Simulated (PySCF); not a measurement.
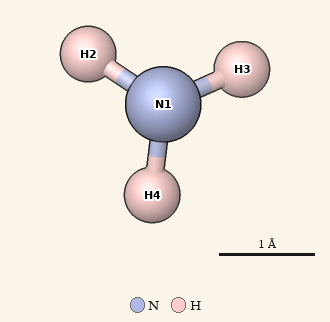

Figure 1. The structure (ball-and-stick view, seen on its broad side; atoms are numbered from 1 in the order of the input).

## Single-point calculation of NH3

The run: single-point calculation of NH3, SMILES N. Method and program: HF/def2-QZVPP, RHF (PySCF 2.14.0).

The geometry comes from this level: PBE0-D4/def2-TZVP.

What the program printed:
```
converged SCF energy = -56.2243901751956
E(HF) = -56.224390175
```

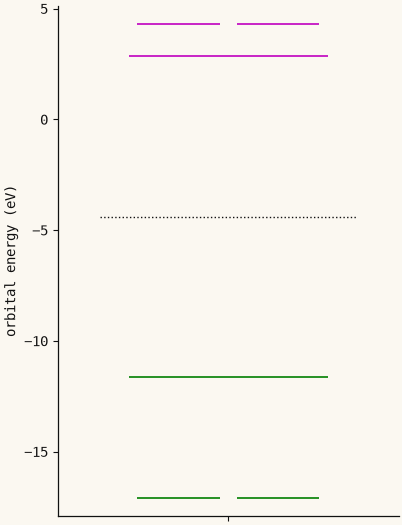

Figure 2. Orbital energies near the frontier; the dotted line parts filled from empty levels, and levels within 0.02 eV of each other stand side by side. Highest filled −11.65 eV, lowest empty 2.86 eV, 14.51 eV apart.

This output came from the following input.

The input (calc.py):
```python
from pyscf import gto

system = gto.M(
    atom='''
N     -0.132111     0.471430     0.209627
H      0.926854    -0.570357     1.415745
H     -1.677094    -0.570584    -0.224707
H      0.882351     0.669492    -1.400665
''',
    spin=0,
    max_memory=1860,
    verbose=3,
    unit='bohr',
    basis='def2-qzvpp',
)

myscf = system.RHF()
myscf.conv_tol = 1e-10
myscf.kernel()
if not myscf.converged:
    myscf = myscf.newton().run(myscf.mo_coeff, myscf.mo_occ)

e_final = myscf.e_tot
print('E(%s) = %.9f' % ('HF', e_final))
```

Command:
```bash
OMP_NUM_THREADS=1 python calc.py
```

Summary:

```tsv
quantity	value
outcome	converged
total energy	−56.224390 hartree
basis functions	147
HOMO	−11.65 eV
LUMO	2.86 eV
dipole moment	1.62 D
hardware	1 thread of Arm Neoverse V2, 24 GiB of memory available, shared host
wall time	4.5 s
peak memory	0.58 GiB
```
